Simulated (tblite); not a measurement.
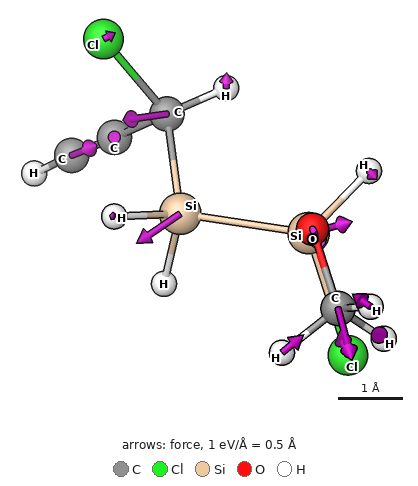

Starting geometry of C₄H₈Cl₂OSi₂ with the computed forces as purple arrows. Style: ball-and-stick. Shown from a free direction.

Level of theory: GFN2-xTB geometry optimisation, gas phase in tblite 0.8.0. 

Q: Is this structure relaxed? If not, where do the atoms go?

A: It isn't relaxed: the largest force vector, on O atoms, is 2.31 eV/Å. The final displacements have little in common with the starting forces (cosine between the two patterns 0.23). A Cl atom moves most after the best rigid fit: 1.87 Å. By element the largest moves are Cl 1.87 Å, H 1.58 Å, O 1.13 Å, C 0.78 Å, Si 0.31 Å. Among the contacts that change: Si–Si 2.205 → 2.301 Å, O–Si 1.701 → 1.621 Å, Cl–Si 2.098 → 2.037 Å, C–Si 1.872 → 1.928 Å. Among the angles between lasting bonds that change: Si–O–C 107.6° → 129.8°, Si–Si–O 113.8° → 97.9°, Si–Si–H 110.8° → 121.3°. Among other motions, groups turn about C–O by about 80°, Si–Si by about 65°, O–Si by about 55°. After 203 geometry steps the energy has fallen by 1.199 eV. Cost: 2.2 s on 1 thread of Arm Neoverse V2, on a shared host.
